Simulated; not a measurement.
# C3H13InO2: the cost of one run

The runs use an electronic-structure code, Gaussian basis; PBE0-D4, def2-SVP first, then def2-TZVP.

142 further runs of the same task are left out: 142 set aside as unsound or not needed.

## Step 1: Where the work starts

The guess: 19 atoms, charge 0, spin multiplicity 1.

Atoms are counted from 1 here; the program's logs count them from 0.

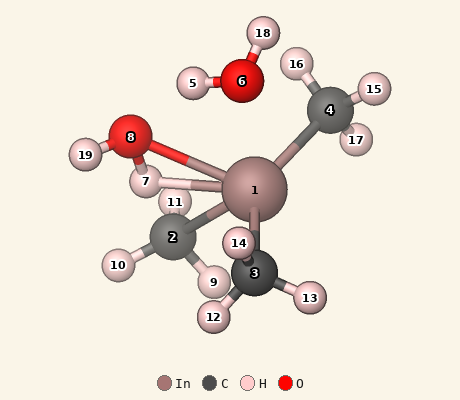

As it starts; indium brown, carbon dark grey, hydrogen pink, oxygen red; atoms are numbered from 1 in the order of the file.

As a file:

```xyz
19
C3H13InO2
In   -0.4151   -0.1134   -0.2287
C     1.7461   -0.7417   -1.2248
C    -1.2944    1.5687   -1.4032
C    -0.9826   -1.9911    0.8505
H    -0.1373    1.1815    1.9323
O    -1.1012    1.0900    1.9676
H     1.6585    0.1456   -0.0548
O     1.4573    0.8618    0.8947
H     1.1988   -1.1013   -2.1049
H     2.5556   -0.1287   -1.6324
H     2.1853   -1.6279   -0.7605
H    -0.5738    1.9072   -2.1442
H    -2.2048    1.2514   -1.9034
H    -1.5243    2.3759   -0.7136
H    -1.9850   -1.9088    1.2635
H    -0.2663   -2.1601    1.6512
H    -0.9473   -2.8299    0.1610
H    -1.2885    0.5377    2.7308
H     1.9190    1.6833    0.7188
```

Distances that are to change: In1–O6 2.60 Å, H5–O8 1.93 Å, C2–H7 1.47 Å, In1–C2 2.46 Å, H5–O6 0.97 Å, H7–O8 1.21 Å.

## Step 2: Constrained relaxation of the guess

The input, hold/in.yaml:

```yaml
crystal:
  periodic: [false, false, false]
  atoms:
    - {symbol: In, position_ang: [-0.415100, -0.113400, -0.228700]}
    - {symbol: C, position_ang: [1.746100, -0.741700, -1.224800]}
    - {symbol: C, position_ang: [-1.294400, 1.568700, -1.403200]}
    - {symbol: C, position_ang: [-0.982600, -1.991100, 0.850500]}
    - {symbol: H, position_ang: [-0.137300, 1.181500, 1.932300]}
    - {symbol: O, position_ang: [-1.101200, 1.090000, 1.967600]}
    - {symbol: H, position_ang: [1.658500, 0.145600, -0.054800]}
    - {symbol: O, position_ang: [1.457300, 0.861800, 0.894700]}
    - {symbol: H, position_ang: [1.198800, -1.101300, -2.104900]}
    - {symbol: H, position_ang: [2.555600, -0.128700, -1.632400]}
    - {symbol: H, position_ang: [2.185300, -1.627900, -0.760500]}
    - {symbol: H, position_ang: [-0.573800, 1.907200, -2.144200]}
    - {symbol: H, position_ang: [-2.204800, 1.251400, -1.903400]}
    - {symbol: H, position_ang: [-1.524300, 2.375900, -0.713600]}
    - {symbol: H, position_ang: [-1.985000, -1.908800, 1.263500]}
    - {symbol: H, position_ang: [-0.266300, -2.160100, 1.651200]}
    - {symbol: H, position_ang: [-0.947300, -2.829900, 0.161000]}
    - {symbol: H, position_ang: [-1.288500, 0.537700, 2.730800]}
    - {symbol: H, position_ang: [1.919000, 1.683300, 0.718800]}
basis:
  gaussian: {orbitals: def2-SVP}
hamiltonian: {xc: pbe0, dispersion: d4}
relax: {f_tol: 0.04, max_steps: 150, escape_saddle: false, constraints: [{distance: [0, 5]}, {distance: [4, 7]}, {distance: [1, 6]}, {distance: [0, 1]}, {distance: [4, 5]}, {distance: [6, 7]}]}
```

The run is started by

```
$ dft run in.yaml --threads 4 --pin off --events-out ev --progress --plain --max-ram 66560MiB --backend cuda --devices 0, --max-vram 37GiB
```

**Question.** How long does this run take on 1 × a share of an NVIDIA H100 with 4 threads of AMD EPYC 7R13, shared host?

About 16 s.
